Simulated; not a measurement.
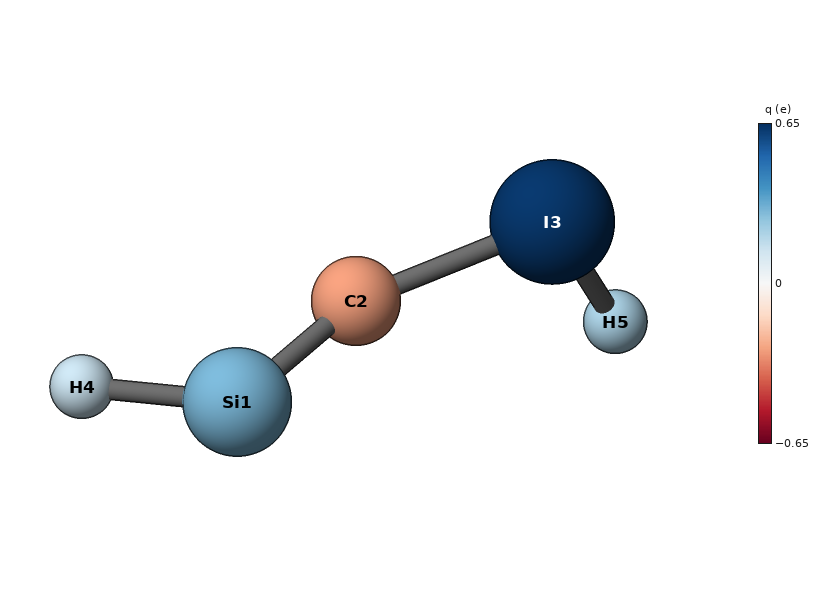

Atoms are coloured by their Mulliken charges. State: charge +1, singlet. The geometry was computed by an optimisation with PBE0-D4/def2-TZVP. No frequency run is at hand to confirm it as a minimum. Properties computed with RKS PBE0-D4/def2-TZVP, core potentials on I.

Which atom carries the highest charge (most positive or least negative)?

Answer. I3 (0.63 e).

And the lowest?

Answer. C2 (−0.27 e).

Give the Mulliken charges atom by atom.

| atom | value (e) |
| --- | --- |
| Si1 | 0.30 |
| C2 | −0.27 |
| I3 | 0.63 |
| H4 | 0.14 |
| H5 | 0.20 |

Mulliken values depend strongly on the basis set and can even reverse the polarity of a bond.

Time and hardware: the PBE0-D4/def2-TZVP run behind this (5 atoms in its input) took 34 s of wall time on 2 threads of Arm Neoverse V1. The host was shared, so the time is rough. The program was a development build.
